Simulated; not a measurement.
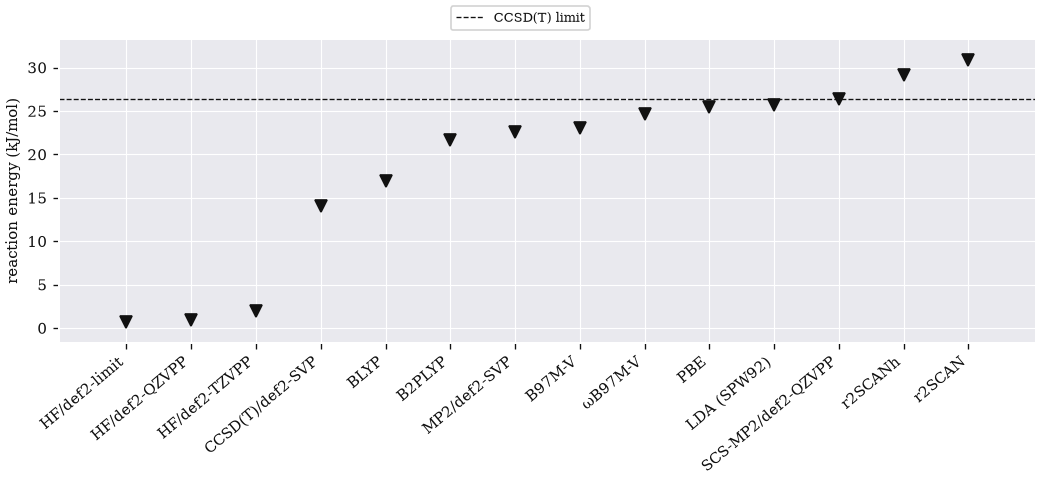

Electronic reaction energy of GeH₃SO₂Cl ([OH][Ge]([OH])([SH])[Cl]) + H₂ ([H][H]) → GeH₃O₂Cl ([OH][GeH]([OH])[Cl]) + H₂S (S) (SMILES in brackets) at several levels (functionals in def2-TZVPP unless a basis is named), isolated molecules at PBE0-D4 triple-zeta geometries, minima by their frequencies, no zero-point or thermal terms. The line is frozen-core CCSD(T) at the basis limit (MP2 extrapolated from triple and quadruple zeta, plus CCSD(T) less MP2 in a smaller set). B2PLYP holds a correlation term that converges slowly with the basis, so part of the distance to the limit is basis error. No dispersion term is added to BLYP, B2PLYP, PBE, r2SCANh and r2SCAN. The distance of CCSD(T)/def2-SVP, MP2/def2-SVP and SCS-MP2/def2-QZVPP to the limit includes basis error.

> What do zero-point energy and temperature add?

Zero-point change 9.5 kJ/mol; at 298.15 K and 1 bar the CCSD(T) limit plus thermal terms gives an enthalpy of reaction of 31.3 and a free energy of 26.5 kJ/mol (harmonic PBE0-D4 modes, ideal gas).

> Give the values.

| level | kJ/mol | less CCSD(T) limit |
| --- | --- | --- |
| HF/def2-limit | 0.7 | −25.6 |
| HF/def2-QZVPP | 0.9 | −25.5 |
| HF/def2-TZVPP | 1.9 | −24.4 |
| CCSD(T)/def2-SVP | 14.1 | −12.3 |
| BLYP | 16.9 | −9.5 |
| B2PLYP | 21.7 | −4.7 |
| MP2/def2-SVP | 22.6 | −3.8 |
| B97M-V | 23.0 | −3.3 |
| ωB97M-V | 24.7 | −1.7 |
| PBE | 25.4 | −1.0 |
| LDA (SPW92) | 25.6 | −0.7 |
| SCS-MP2/def2-QZVPP | 26.4 | 0.1 |
| r2SCANh | 29.1 | 2.7 |
| r2SCAN | 30.9 | 4.5 |
| CCSD(T) limit | 26.4 | 0.0 |

Note: no scalar relativity up to krypton; outer-core shells are correlated without core-valence functions, which makes the correlated values less sure.
